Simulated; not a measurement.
```xyz
8
charge 0, multiplicity 1
S     1.6573   -0.0356   -0.5568
C     0.1223   -0.0305   -0.0276
Si   -0.5901   -1.3474    1.1451
O    -0.7664    0.9012   -0.3663
H    -0.3234    1.5335   -0.9584
H    -1.0144   -0.6709    2.3972
H     0.4564   -2.3547    1.4139
H    -1.7735   -1.9652    0.4947
```

Work out the structure from the coordinates.

It has 8 atoms: 1 carbon, 4 hydrogen, 1 oxygen, 1 sulfur and 1 silicon (CH₄OSSi). Coordination: 1 C trigonal planar; 1 Si tetrahedral; 1 O bent.

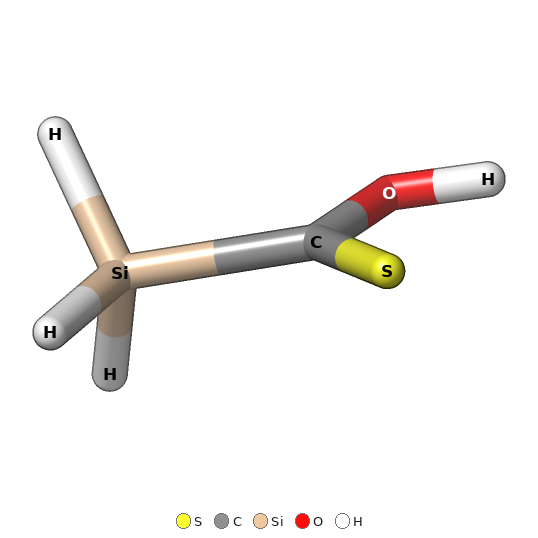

Simulated data, not a measurement (program: the program).

Timing: the wB97M-V/def2-TZVPP run behind this (8 atoms in its input) took 6 s of wall time on 4 threads of Arm Neoverse V1. The host was shared, and the program was a development build.
